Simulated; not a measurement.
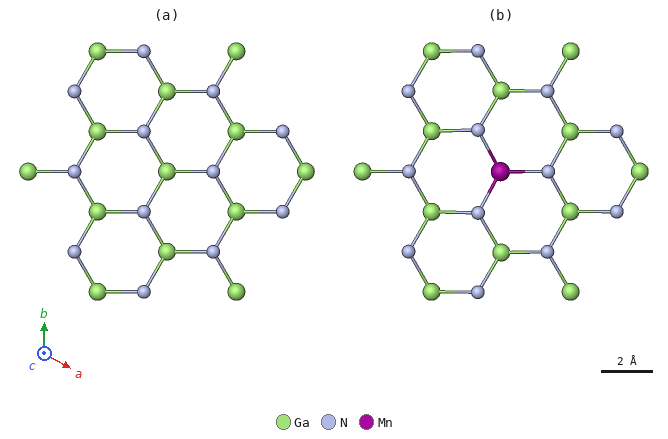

Left: perfect GaN. Right: the same region with one point defect, after relaxing the atoms in a supercell of 96 sites. Style: ball-and-stick. Shown: the atoms within 6.0 Å of one point, in a slice 3.4 Å thick across the line of sight, along the c axis.

Theory: DFT, HSE06, PAW, plane waves. Set-up: plane-wave cutoff 420 eV; k-point mesh 1 × 1 × 1; mesh shifted by (0.25, 0.25, 0.25); collinear spin. Fermi-Dirac smearing of 0.01 eV. The axes drawn are those of the host's conventional cell.

**What kind of defect was made?**

A gallium atom is replaced by manganese.

The charge state of the cell is 0.

**What does the relaxation do around it?**

In the host the Ga atom has 4 N at 1.95 Å; the Mn atom ends with 4 N at 1.95 to 2.02 Å. Of the host's atoms, a nitrogen atom moves furthest from its site, by 0.07 Å. The cell's net moment is 4.00 μB.

The HSE06 relaxation behind this (96 atoms in its input) took 4.7 min (wall time) on one NVIDIA GB300 GPU, with 8 threads of Arm Neoverse V2. The machine was shared, so the time is rough. The program was a development build.
